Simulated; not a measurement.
## GaNO: single-point calculation

System: GaNO (slab, 3 atoms in the cell).
Method: DFT PBE+D3(BJ), scalar-relativistic, plane waves, PAW, PAW set soft_1, spin-polarised.

Figures and captions count atoms from 1; the log counts them from 0 in places.

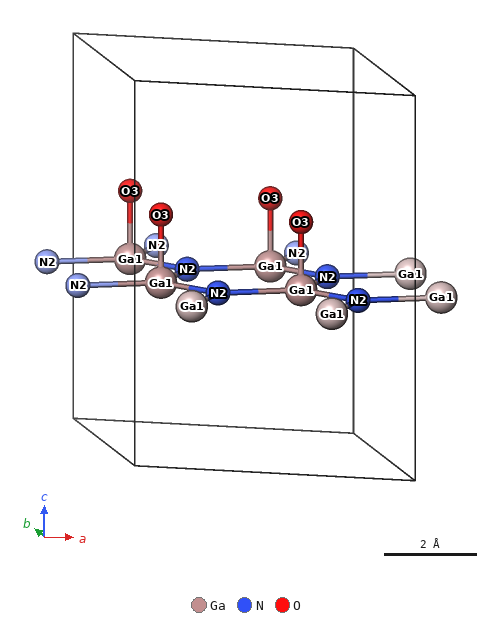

**Figure 1.** The structure as given in the input (ball-and-stick view of the 2 × 2 repeat of the cell, with the vacuum cut short, seen slightly off an axis; neighbours outside the cell are drawn fainter; atoms are numbered from 1 in the order of the input). An atom can appear more than once, as a periodic image. Near neighbours in the periodic cell (some may lie outside the picture): Ga has 3 N at 1.85 Å and 1 O at 1.50 Å; N has 3 Ga at 1.85 Å; O has 1 Ga at 1.50 Å.

Input file:
```yaml
crystal:
  lattice:
    - [3.2065728721, 0.0, 0.0]
    - [-1.603286436, 2.7769735663, 0.0]
    - [0.0, 0.0, 17.0]
  atoms:
    - { symbol: Ga, position: [0.3333333333, 0.6666666667, 0.2352941176] }
    - { symbol: "N", position: [0.6666666667, 0.3333333333, 0.2352941176] }
    - { symbol: O, position: [0.3333333333, 0.6666666667, 0.3235294118], spin: 2.0 }
basis:
  ecutwfc: 420
kpoints:
  mp_grid: { grid: [9, 9, 1] }
hamiltonian:
  xc: pbe
  pseudopotentials: { kind: paw, paw: { folder: soft_1 } }
  dispersion: d3bj
scf:
  occupations: { method: gaussian, width: 0.05 }
output:
  forces: true
  eigenvalues: true
  populations: true
magnetization:
  spin_polarized: true
efield:
  axis: 3
  dipole_correction: true
  ramp_width: 0.04
```

Launch command:
```bash
dft run input.yaml --threads 1 --pin off --max-ram 3072MiB --backend cpu --events-out ev --progress --plain --runs-dir out
```

Output:
```
Engine: dft, aarch64-unknown-linux-gnu
Pseudopotentials: kind: paw
Pseudopotential: Ga, paw, valence charge 13, recommended cutoff 420 eV (normal), [file]
Pseudopotential: N, paw, valence charge 5, recommended cutoff 420 eV (normal), [file]
Pseudopotential: O, paw, valence charge 6, recommended cutoff 420 eV (normal), [file]
Functional definition: PBE
  parameter kappa = 0.804
  parameter beta = 0.06672455060314922
  exchange = pbe_x(kappa = kappa, mu = beta*pi^2/3)
  correlation = pbe_c(beta = beta)
Crystal: 3 atoms, lattice volume = 151.378 Å³
Basis set: ecut = 420 eV, 2985 PW (Γ), exchange–correlation on 48×48×240 points (8 copies of the dense FFT grid, shifted against one another)
Bands: 17, of which v1, the nominal top of the filled ones, is band 12 counted from 1 (11 counted from 0)
Symmetry: 6 space group operations
k-points: 12 of 81 (time reversal used)
Non-local potential: Ga, projectors of the file, l = 0: 2, l = 1: 2, l = 2: 3, l = 3: 1
Non-local potential: N, projectors of the file, l = 0: 2, l = 1: 2, l = 2: 1
Non-local potential: O, projectors of the file, l = 0: 2, l = 1: 2, l = 2: 1
PAW form: soft (Blöchl's): semilocal exchange-correlation on the pseudo side does not see the compensation charge
PAW one-centre angular grid: Ga, 590 points (default); XC on 64 Gauss nodes
PAW one-centre angular grid: N, 110 points (default); XC on 64 Gauss nodes
PAW one-centre angular grid: O, 110 points (default); XC on 64 Gauss nodes
Initial density: superposition of atomic densities (neutral atoms: chi_scale 0, normalization atom)
Starting moments: Σ|m| = 2 μB on 1 of 3 sites
Initial wavefunctions: pseudopotential atomic-orbital guess
Functional: x = pbe(κ = 0.804, μ = 0.2195149727645171), c = pbe(β = 0.06672455060314922)
SCF iter   1: F=—  HF=-4728.959637 eV  |F-HF|=—  |Δ(HF+E_count)|=         —  Δρ=4.33e-2 (↑4.33e-2 ↓3.42e-2)  dr2=7.15e0  dr2_m=6.17e-1  M=2.000 μB ∫|m|=2.015 μB  β_m=0.30  ethr=3.10e-3  p=-0.000 e·Å  D=-1.25e-6 V/Å  ΔV_dip=0.00 eV  dr2_dipole=1.18e-1  V_vac-E_F(+/−)=9.85/9.85 eV  ⟨swp⟩=6.6  Hψ=2420  notcnv=0
efield: sawtooth ramp at fractional position 0.7594 (placed from the atoms, in the widest stretch of the axis that holds none; the zero of the levels goes with the place), width 0.0400; the density the first Hamiltonian is built on has a dipole p = -0.000 e·Å; the dipole correction subtracts the counter field D = -1.25e-6 V/Å, which shifts the + side's vacuum level by +0.00 eV against the − side's; the planar-averaged density in the ramp window peaks in size at 5.0e-6 e/Å³
preconditioner: auto → none  [insulator: Δε(μ)=0.060 eV  Ē_g=16.489 eV  σ=0.050 eV  W_gap=0.54  n_scr=10 (ndim 8)  ℏωp=14.8 eV  f_vac=0.701  D(μ)=1.75/eV (n_scr^D=6)  ε∞_Penn≈1.8]
SCF iter   2: F=—  HF=-4727.333379 eV  |F-HF|=—  |Δ(HF+E_count)|=    1.63e0  Δρ=3.85e-2 (↑1.39e-2 ↓3.85e-2)  dr2=2.11e0  dr2_m=6.91e-1  M=1.608 μB ∫|m|=1.643 μB  β_m=0.30  ethr=3.10e-3  p=-0.133 e·Å  D=-1.59e-1 V/Å  ΔV_dip=2.71 eV  dr2_dipole=1.50e-1  V_vac-E_F(+/−)=8.76/6.05 eV  ⟨swp⟩=3.3  Hψ=1079  notcnv=0  defer=17  κ⁻¹=1.0e0(r=1)
preconditioner: auto → LDOS  [metal: Δε(μ)=0.046 eV  Ē_g=15.900 eV  σ=0.050 eV  W_gap=0.48  n_scr=10 (ndim 8)  ℏωp=14.8 eV  f_vac=0.712  D(μ)=2.07/eV (n_scr^D=8)]
spin=Collinear: LDOS preconditioning applied to the charge; magnetization (m = ρ↑ − ρ↓) channel mixes plain (no charge-response kernel on spin).
SCF iter   3: F=—  HF=-4727.482806 eV  |F-HF|=—  |Δ(HF+E_count)|=   1.49e-1  Δρ=2.85e-2 (↑1.04e-2 ↓2.85e-2)  dr2=1.65e0  dr2_m=3.52e-1  M=1.690 μB ∫|m|=1.720 μB  β_m=0.30  ethr=3.10e-3  p=-0.122 e·Å  D=-1.46e-1 V/Å  ΔV_dip=2.49 eV  dr2_dipole=1.71e-1  V_vac-E_F(+/−)=8.97/6.48 eV  ⟨swp⟩=2.0  Hψ=516  notcnv=0  defer=17  κ⁻¹=5.0e-3(r=2)
SCF iter   4: F=—  HF=-4727.495900 eV  |F-HF|=—  |Δ(HF+E_count)|=   1.31e-2  Δρ=1.35e-2 (↑1.35e-2 ↓1.32e-2)  dr2=4.65e-1  dr2_m=1.83e-1  M=1.999 μB ∫|m|=2.023 μB  β_m=0.30  ethr=3.10e-3  p=-0.135 e·Å  D=-1.62e-1 V/Å  ΔV_dip=2.75 eV  dr2_dipole=5.70e-2  V_vac-E_F(+/−)=9.01/6.27 eV  ⟨swp⟩=2.2  Hψ=575  notcnv=0  defer=17  κ⁻¹=4.0e-3(r=3)
SCF iter   5: F=—  HF=-4727.479898 eV  |F-HF|=—  |Δ(HF+E_count)|=   1.60e-2  Δρ=1.18e-2 (↑7.27e-3 ↓1.18e-2)  dr2=2.16e-1  dr2_m=1.02e-1  M=2.000 μB ∫|m|=2.030 μB  β_m=0.30  ethr=1.94e-3  p=-0.174 e·Å  D=-2.08e-1 V/Å  ΔV_dip=3.53 eV  dr2_dipole=1.89e-2  V_vac-E_F(+/−)=8.84/5.31 eV  ⟨swp⟩=3.5  Hψ=746  notcnv=0  defer=17  κ⁻¹=4.9e-4(r=4)
SCF iter   6: F=—  HF=-4727.495105 eV  |F-HF|=—  |Δ(HF+E_count)|=   1.52e-2  Δρ=7.78e-3 (↑5.25e-3 ↓7.78e-3)  dr2=8.16e-2  dr2_m=4.98e-2  M=2.000 μB ∫|m|=2.036 μB  β_m=1.00  ethr=9.01e-4  p=-0.185 e·Å  D=-2.22e-1 V/Å  ΔV_dip=3.77 eV  dr2_dipole=8.26e-3  V_vac-E_F(+/−)=8.84/5.07 eV  ⟨swp⟩=2.1  Hψ=574  notcnv=0  defer=18  κ⁻¹=5.6e-5(r=5)
SCF iter   7: F=—  HF=-4727.519581 eV  |F-HF|=—  |Δ(HF+E_count)|=   2.45e-2  Δρ=3.89e-3 (↑2.46e-3 ↓3.89e-3)  dr2=8.82e-2  dr2_m=2.63e-3  M=2.000 μB ∫|m|=2.054 μB  β_m=0.30  ethr=3.40e-4  p=-0.195 e·Å  D=-2.33e-1 V/Å  ΔV_dip=3.96 eV  dr2_dipole=7.79e-3  V_vac-E_F(+/−)=8.81/4.86 eV  ⟨swp⟩=2.8  Hψ=679  notcnv=0  defer=16  κ⁻¹=3.0e-5(r=6)
SCF iter   8: F=—  HF=-4727.518514 eV  |F-HF|=—  |Δ(HF+E_count)|=   1.07e-3  Δρ=2.56e-3 (↑2.26e-3 ↓2.56e-3)  dr2=4.76e-2  dr2_m=1.50e-3  M=2.000 μB ∫|m|=2.057 μB  β_m=1.00  ethr=3.40e-4  p=-0.199 e·Å  D=-2.38e-1 V/Å  ΔV_dip=4.04 eV  dr2_dipole=4.16e-3  V_vac-E_F(+/−)=8.84/4.80 eV  ⟨swp⟩=1.4  Hψ=467  notcnv=0  defer=15  κ⁻¹=1.2e-5(r=7)
SCF iter   9: F=—  HF=-4727.516536 eV  |F-HF|=—  |Δ(HF+E_count)|=   1.98e-3  Δρ=1.80e-3 (↑1.80e-3 ↓7.45e-4)  dr2=8.85e-3  dr2_m=1.30e-3  M=2.000 μB ∫|m|=2.064 μB  β_m=1.00  ethr=1.98e-4  p=-0.203 e·Å  D=-2.43e-1 V/Å  ΔV_dip=4.13 eV  dr2_dipole=8.45e-4  V_vac-E_F(+/−)=8.87/4.73 eV  ⟨swp⟩=2.3  Hψ=476  notcnv=0  defer=15  κ⁻¹=2.6e-6(r=8)
SCF iter  10: F=—  HF=-4727.518219 eV  |F-HF|=—  |Δ(HF+E_count)|=   1.68e-3  Δρ=1.57e-3 (↑6.09e-4 ↓1.57e-3)  dr2=2.96e-3  dr2_m=1.58e-3  M=2.000 μB ∫|m|=2.067 μB  β_m=1.00  ethr=3.69e-5  p=-0.208 e·Å  D=-2.49e-1 V/Å  ΔV_dip=4.23 eV  dr2_dipole=2.48e-4  V_vac-E_F(+/−)=8.88/4.65 eV  ⟨swp⟩=2.5  Hψ=569  notcnv=0  defer=15  κ⁻¹=5.4e-6(r=8)
SCF iter  11: F=—  HF=-4727.519117 eV  |F-HF|=—  |Δ(HF+E_count)|=   8.97e-4  Δρ=7.69e-4 (↑3.51e-4 ↓7.69e-4)  dr2=3.28e-3  dr2_m=8.11e-5  M=2.000 μB ∫|m|=2.066 μB  β_m=1.00  ethr=1.23e-5  p=-0.207 e·Å  D=-2.47e-1 V/Å  ΔV_dip=4.20 eV  dr2_dipole=2.85e-4  V_vac-E_F(+/−)=8.86/4.66 eV  ⟨swp⟩=2.2  Hψ=539  notcnv=0  defer=15  κ⁻¹=5.2e-6(r=8)
SCF iter  12: F=—  HF=-4727.519370 eV  |F-HF|=—  |Δ(HF+E_count)|=   2.53e-4  Δρ=5.65e-4 (↑5.14e-4 ↓5.65e-4)  dr2=3.09e-3  dr2_m=9.04e-6  M=2.000 μB ∫|m|=2.065 μB  β_m=1.20  ethr=1.23e-5  p=-0.206 e·Å  D=-2.46e-1 V/Å  ΔV_dip=4.19 eV  dr2_dipole=2.61e-4  V_vac-E_F(+/−)=8.85/4.66 eV  ⟨swp⟩=1.0  Hψ=394  notcnv=0  defer=15
Mixer restart at iter 12: flushing history
spin-set hold released at iteration 12 (site moments contracting): the magnetisation degrees of freedom join the quasi-Newton model from the next iteration; the mixer history was flushed
SCF iter  13: F=—  HF=-4727.519405 eV  |F-HF|=—  |Δ(HF+E_count)|=   3.59e-5  Δρ=4.36e-4 (↑4.36e-4 ↓2.45e-4)  dr2=1.28e-3  dr2_m=1.48e-5  M=2.000 μB ∫|m|=2.065 μB  β_m=0.52  ethr=1.23e-5  p=-0.206 e·Å  D=-2.46e-1 V/Å  ΔV_dip=4.18 eV  dr2_dipole=1.12e-4  V_vac-E_F(+/−)=8.85/4.67 eV  ⟨swp⟩=1.9  Hψ=443  notcnv=0  defer=15
density mixer auto → msr1: a metal under ldos (density of states about μ 0.95 of a free-electron gas's, 10 screened modes)
SCF iter  14: F=—  HF=-4727.519560 eV  |F-HF|=—  |Δ(HF+E_count)|=   1.54e-4  Δρ=2.48e-4 (↑2.20e-4 ↓2.48e-4)  dr2=9.37e-6  dr2_m=7.32e-5  M=2.000 μB ∫|m|=2.065 μB  β_m=0.76  ethr=5.33e-6  p=-0.205 e·Å  D=-2.45e-1 V/Å  ΔV_dip=4.16 eV  dr2_dipole=2.62e-7  V_vac-E_F(+/−)=8.84/4.68 eV  ⟨swp⟩=2.0  Hψ=446  notcnv=0  defer=15
SCF iter  15: F=—  HF=-4727.519616 eV  |F-HF|=—  |Δ(HF+E_count)|=   5.65e-5  Δρ=1.24e-4 (↑5.03e-5 ↓1.24e-4)  dr2=3.38e-5  dr2_m=5.66e-6  M=2.000 μB ∫|m|=2.066 μB  β_m=0.67  ethr=3.90e-8  p=-0.205 e·Å  D=-2.45e-1 V/Å  ΔV_dip=4.17 eV  dr2_dipole=1.96e-6  V_vac-E_F(+/−)=8.85/4.68 eV  ⟨swp⟩=3.1  Hψ=884  notcnv=0  defer=15
SCF iter  16: F=—  HF=-4727.519606 eV  |F-HF|=—  |Δ(HF+E_count)|=   1.01e-5  Δρ=3.34e-5 (↑2.34e-5 ↓3.34e-5)  dr2=3.20e-6  dr2_m=5.58e-7  M=2.000 μB ∫|m|=2.066 μB  β_m=0.71  ethr=3.90e-8  p=-0.205 e·Å  D=-2.45e-1 V/Å  ΔV_dip=4.17 eV  dr2_dipole=1.41e-7  V_vac-E_F(+/−)=8.85/4.68 eV  ⟨swp⟩=2.0  Hψ=690  notcnv=0  defer=15
SCF iter  17: F=—  HF=-4727.519607 eV  |F-HF|=—  |Δ(HF+E_count)|=   9.86e-7  Δρ=9.96e-6 (↑9.96e-6 ↓9.29e-6)  dr2=2.50e-7  dr2_m=7.95e-8  M=2.000 μB ∫|m|=2.066 μB  β_m=0.70  ethr=1.33e-8  p=-0.205 e·Å  D=-2.45e-1 V/Å  ΔV_dip=4.17 eV  dr2_dipole=1.90e-8  V_vac-E_F(+/−)=8.85/4.68 eV  ⟨swp⟩=2.1  Hψ=645  notcnv=0  defer=15
SCF iter  18: F=—  HF=-4727.519607 eV  |F-HF|=—  |Δ(HF+E_count)|=   4.08e-7  Δρ=4.21e-6 (↑1.66e-6 ↓4.21e-6)  dr2=5.69e-8  dr2_m=9.38e-9  M=2.000 μB ∫|m|=2.066 μB  β_m=0.66  ethr=4.17e-10  p=-0.205 e·Å  D=-2.45e-1 V/Å  ΔV_dip=4.17 eV  dr2_dipole=8.19e-9  V_vac-E_F(+/−)=8.85/4.68 eV  ⟨swp⟩=12.5  Hψ=2555  notcnv=0
SCF iter  19: F=-4727.519608 eV  HF=-4727.519608 eV  |F-HF|=1.19e-8  |Δ(HF+E_count)|=   4.19e-8  Δρ=8.34e-7 (↑7.58e-7 ↓8.34e-7)  dr2=5.60e-10  dr2_m=7.11e-10  M=2.000 μB ∫|m|=2.066 μB  ethr=2.37e-10  p=-0.205 e·Å  D=-2.45e-1 V/Å  ΔV_dip=4.17 eV  dr2_dipole=7.86e-13  V_vac-E_F(+/−)=8.85/4.68 eV  ⟨swp⟩=6.4  Hψ=1630  notcnv=0
SCF 1 converged in 19 iterations: F = -4727.519608 eV  dr2 = 5.60e-10
  greatest PAW one-centre occupation: 0.997 electrons in one spin orbital (limit 2), on the Ga atom at site 0 (counted from 0), in its partial waves of l = 2
```

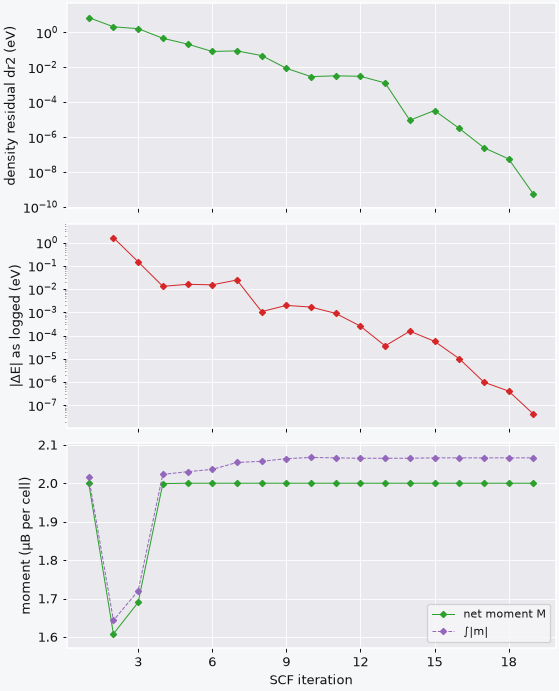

**Figure 2.** Convergence of the self-consistent field: density residual dr2, size of the energy change and magnetic moment against the SCF iteration. The residual comes down, with one marked jump up, by a factor of about 4, at step 15. The net moment starts and ends at 2.0 μB per cell.

```
SCF converged after 19 iterations
Magnetization: 2.0000 μB (13.0000 up, 11.0000 down)
Absolute magnetization: 2.0715 μB (∫|ρ↑−ρ↓|, with the PAW one-centre terms)
Spin contamination: 0.0117 ħ² per cell (⟨S²⟩ above its minimum at these occupations)
Per-site moments (μB) at R_I (Å): [(0.04448608333131565, 0.6187500005775001), (0.6151262214512953, 0.7636677307358867), (0.8411446956379397, 0.6187500005775001)]
Free energy (F): -4727.519608 eV
Harris-Foulkes:  -4727.519608 eV  (|F-HF|=1.19e-8)
Internal energy: -4727.518573 eV  (E = F + TS)
E sigma→0 (E₀):  -4727.519090 eV
Entropy (-TS):   -0.001034 eV (-0.345 meV/atom)
Fermi energy:    -3.825705 eV
Dipole field:    D = -0.245272 V/Å  (p = -0.205186 e·Å, saw-weighted, corrected)
Work function:   Φ+ = 8.8476 eV   Φ− = 4.6780 eV
Levels:          The Fermi level and band energies are counted from a zero that moves with the ramp; work functions are not
--- Per-component energies (eV) ---
  E_band       = -319.898901
  E_kinetic    = 410.230865
  E_local      = -13741.816380  (includes V_loc(G=0)·N_el)
  E_nonlocal   = 1.494797
  E_hartree    = 6854.882241
  E_xc         = -193.324186
  E_vxc        = -221.139834  (∫ρ·V_xc dr)
  E_paw        = -2285.761045  (= ΣΔE_a)
  E_vpaw       = -476.276632  (= ΣTr[D̂ρ^β])
  E_aug_tail   = 0.001367  (compensation charges beyond the density's cutoff)
  E_efield     = 0.025163  (sawtooth field / dipole correction)
  E_vefield    = -2.157124  (∫n·V_field dr)
  E_ewald      = 4227.041047
  E_disp       = -0.292442  (pairwise vdW)
  E_smearing   = -0.001034  (= −TS)
  E_closure    = 0.000000  (closes the sum)
  Σ components = -4727.519608   (vs F -4727.519608, Δ=0.00e0)
--- Forces (eV/Å), atoms counted from 1 ---
  atom   1  Ga    -0.00000000    -0.00000000   -14.20192675
  atom   2  N     -0.00000000    -0.00000000    -3.30081337
  atom   3  O      0.00000000     0.00000000    17.50271284
  max |Σ_I F_I| component: 2.73e-5 eV/Å
--- Band table (eV; the first three rows and the last of 24) ---
  k-point 0 ↑: bands = ["-23.9584", "-20.1218", "-17.5834", "-17.5834", "-17.3382", "-17.3382", "-15.6062", "-7.5008", "-6.7125", "-6.7125", "-5.7414", "-4.7197", "-4.7197", "-0.8980", "1.0244", "2.5343", "4.5565"]
  k-point 1 ↑: bands = ["-23.9192", "-20.0446", "-17.5599", "-17.5460", "-17.3576", "-17.3410", "-15.6000", "-7.4295", "-7.3821", "-6.8713", "-5.6088", "-4.7838", "-4.7675", "-0.6225", "1.3121", "2.8120", "4.7561"]
  k-point 2 ↑: bands = ["-23.8200", "-19.8486", "-17.4653", "-17.4488", "-17.3976", "-17.3478", "-15.6030", "-8.6115", "-7.2676", "-7.2625", "-5.8513", "-4.9253", "-4.6119", "-0.0268", "2.0496", "3.5370", "4.8431"]
  k-point 11 ↓: bands = ["-22.1028", "-18.7681", "-17.3822", "-17.3276", "-17.1865", "-16.4180", "-15.0987", "-9.4672", "-9.0927", "-5.5116", "-4.3745", "-3.8940", "-2.3991", "2.1891", "4.7331", "6.4126", "7.2134"]
--- Löwdin populations: 3 sites ---
  site symbol       q [e]    m [muB]
     0     Ga     12.0535    -0.0565
     1      N      5.5731     0.8479
     2      O      6.2821     1.2083
  spilling = 0.003805 (of n_electrons = 24.000000)
```

File populations.tsv:
```
# site	symbol	l	j	q_up	q_dn
# orbitals = lowdin
# n_electrons = 24.000000
# spilling = 0.003805
0	Ga	0_4S	-	0.352840	0.381593
0	Ga	1_4P	-	0.657267	0.710571
0	Ga	2_3D	-	4.988373	4.962845
1	N	0_2S	-	0.763979	0.720714
1	N	1_2P	-	2.446493	1.641895
2	O	0_2S	-	0.888206	0.877601
2	O	1_2P	-	2.856992	1.659322
```

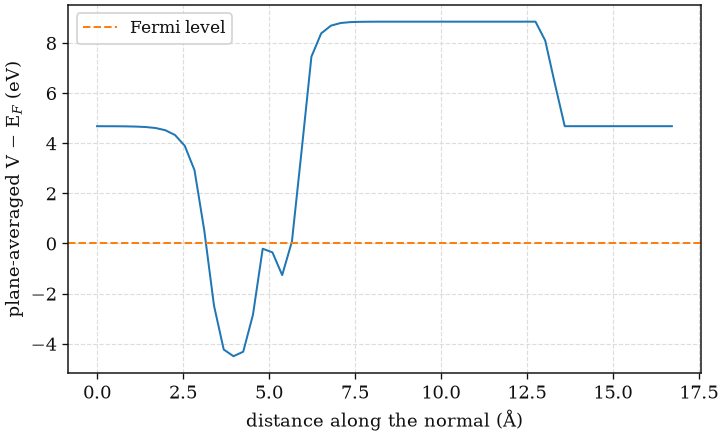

**Figure 3.** Plane average of the electrostatic potential energy of an electron across the cell, from the Fermi level. The vacuum level lies 8.85 eV above the Fermi level on the upper side and 4.68 eV on the lower.

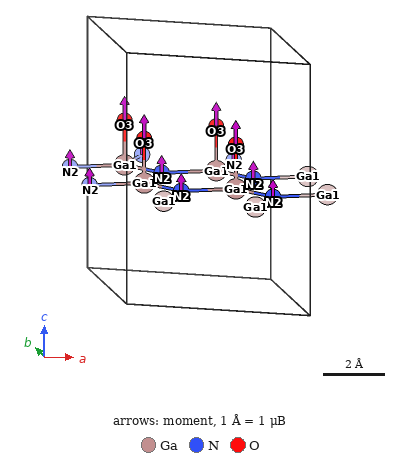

**Figure 4.** Magnetic moments of the sites as pink arrows (ball-and-stick view of the 2 × 2 repeat of the cell, with the vacuum cut short, seen slightly off an axis; neighbours outside the cell are drawn fainter; atoms are numbered from 1 in the order of the input); small moments hardly show. The run is collinear, so the axis drawn is arbitrary. Site moments: O3 (0.84 μB); N2 (0.62 μB). They are counted near the atoms and needn't add up to the moment of the cell.

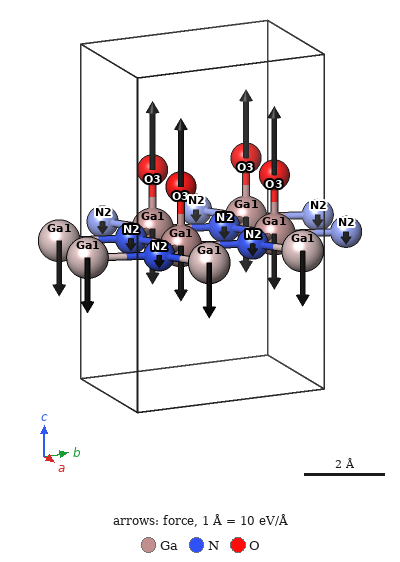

**Figure 5.** Forces on the atoms as black arrows (ball-and-stick view of the 2 × 2 repeat of the cell, with the vacuum cut short, seen slightly off an axis; neighbours outside the cell are drawn fainter; atoms are numbered from 1 in the order of the input). The largest act on O3 (17.50 eV/Å); Ga1 (14.20 eV/Å). The geometry is not a stationary point of this energy.

Summary:

- outcome: converged
- electrons treated: 24
- free energy: −4727.5196 eV
- work function, top face: 8.85 eV
- work function, bottom face: 4.68 eV
- Fermi energy: −3.826 eV
- gap on the k-point mesh: none (metallic)
- net moment of the cell: 2.00 μB
- integrated absolute moment: 2.07 μB
- work function (upper face): 8.85 eV
- largest force (length of the vector): 17.503 eV/Å
- hardware: 1 thread of Arm Neoverse V1, 24 GiB of memory available, shared host
- wall time: 12 s
- peak memory: 0.36 GiB
